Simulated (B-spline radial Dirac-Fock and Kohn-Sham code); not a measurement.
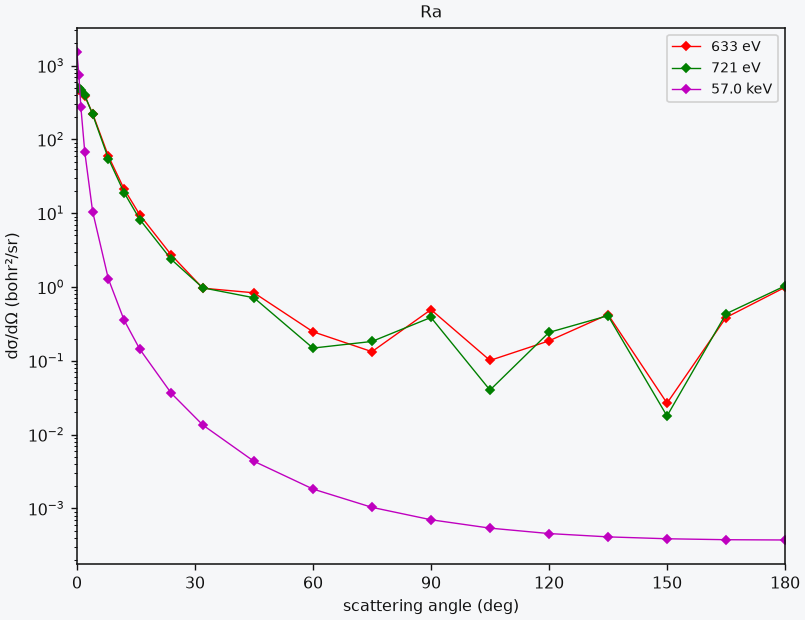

Differential cross section for elastic electron scattering against angle at 633 eV, 721 eV and 57.0 keV, computed at the marked angles. System: the radium atom. Method: Dirac partial waves in the static Dirac–Fock field with Furness–McCarthy exchange, no polarisation or absorption (computed with a radial B-spline solver).

What can be read from it?

At 633 eV the cross section is 480 bohr²/sr at 0°, 0.49 at 90° and 0.99 at 180°, with minima near 75°, 105° and 150°; the integral is 20.4 bohr². At 721 eV the cross section is 503 bohr²/sr at 0°, 0.39 at 90° and 1.0 at 180°, with minima near 60°, 105° and 150°; the integral is 19.1 bohr². At 57.0 keV the cross section is 1530 bohr²/sr at 0°, 7.0 × 10⁻⁴ at 90° and 3.7 × 10⁻⁴ at 180°, without a marked minimum on this grid; the integral is 1.53 bohr².
